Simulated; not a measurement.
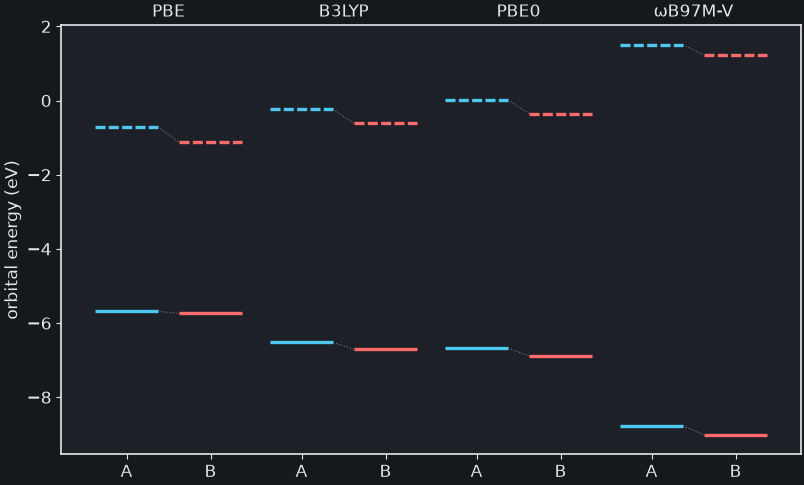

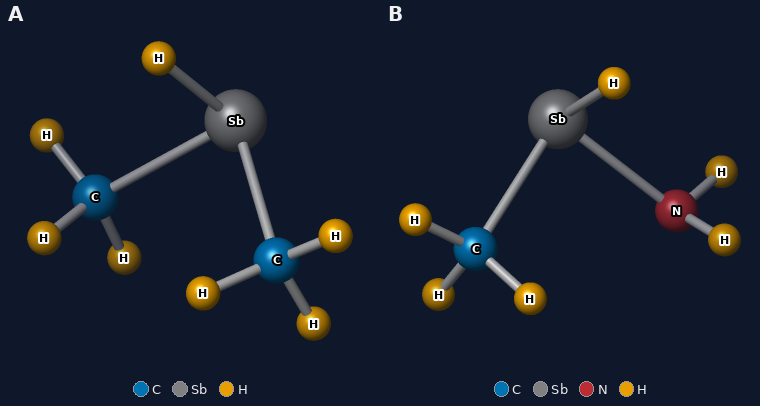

One change: A, C₂H₇Sb (SMILES [CH3][SbH][CH3]), becomes B, CH₆NSb (SMILES [CH3][SbH][NH2]). CH₃ on Sb is replaced by NH₂. HOMO (solid) and LUMO (dashed) computed in def2-TZVPP at PBE0-D4/def2-TZVP geometries, both minima by their frequencies, gas phase. Empty levels above zero depend strongly on the basis.

**What does the change do to HOMO and LUMO?**

PBE: the HOMO falls by 0.06 eV, the LUMO falls by 0.40 eV, and the separation goes from 4.96 to 4.62 eV. B3LYP: the HOMO falls by 0.19 eV, the LUMO falls by 0.38 eV, and the separation goes from 6.28 to 6.09 eV. PBE0: the HOMO falls by 0.21 eV, the LUMO falls by 0.37 eV, and the separation goes from 6.69 to 6.53 eV. ωB97M-V: the HOMO falls by 0.25 eV, the LUMO falls by 0.29 eV, and the separation goes from 10.28 to 10.23 eV.

**Do the functionals agree on the effect?**

They agree on the direction for both levels; the HOMO shift lies between −0.25 and −0.06 eV and the LUMO shift between −0.40 and −0.29 eV, while the separations themselves differ by up to 5.6 eV between functionals.

Caveats: core potentials past krypton; spin-orbit coupling is left out, and with Sb it can shift these values.
